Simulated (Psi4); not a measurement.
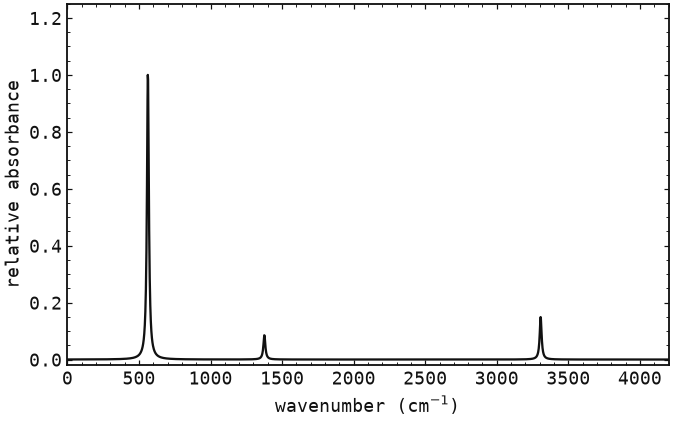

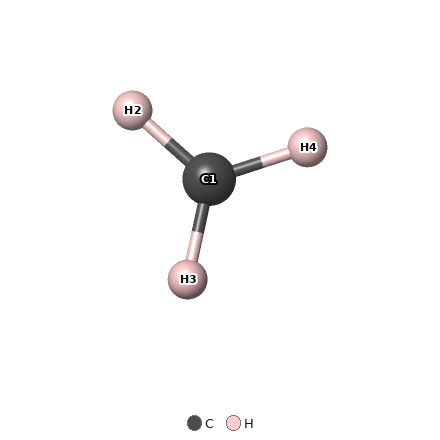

Infrared spectrum of CH₃, SMILES [CH3], doublet. Unscaled harmonic wavenumbers and double-harmonic intensities, r2SCAN/aug-cc-pVDZ (dispersion D4), Psi4 1.11, at a geometry relaxed at this level, isolated molecule. Modes within 2 cm⁻¹ of each other count as one line, with their intensities summed. Lorentzian lines of 16 cm⁻¹ full width. Close modes add up in the curve.

Q: List the modes.

A:
```
       cm⁻¹  km/mol
      562.2    72.9
1376.0 (×2)     6.2
     3106.5     0.0
3306.5 (×2)    10.8
```

Known limits of this run: double-zeta basis.

Timing: the Psi4 run behind this (4 atoms in its input) took 4.5 min of wall time on one thread of AMD EPYC 7R43 (Zen 3). The host was shared, so the time is rough.
